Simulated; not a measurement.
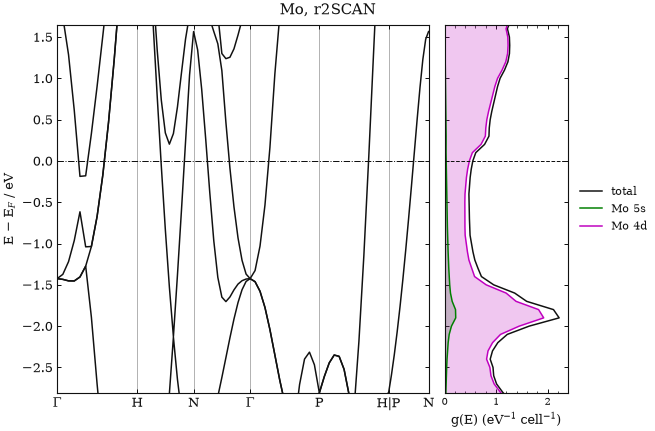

Band structure and density of states. Energies are counted from the Fermi level. The partial curves are projected on Löwdin-orthogonalised atomic shells.

What lattice type does the k path imply?

A body-centred cubic lattice: the path Γ–H–N–Γ–P–H|P–N runs through the special points of its Brillouin zone.

Calculation on Mo, space group Im-3m, 1 atom in the cell, bcc type; a = 2.73 Å, b = 2.73 Å, c = 2.73 Å, α = 109.47°, β = 109.47°, γ = 109.47°.

Level of theory: DFT r2SCAN, scalar-relativistic, plane waves, PAW, no spin polarisation, 18×18×18 k mesh.

Metal, semiconductor or insulator?

A metal: 3 bands cross the Fermi level along this path.

Where is the tallest peak in the window, and which states make it?

The tallest peak in the window is at −1.9 eV; by projected weight it is Mo 4d (90 %).

A run of the r2SCAN single point behind this took 16 s (wall time) on 2 threads (processor not recorded). The program was a development build.
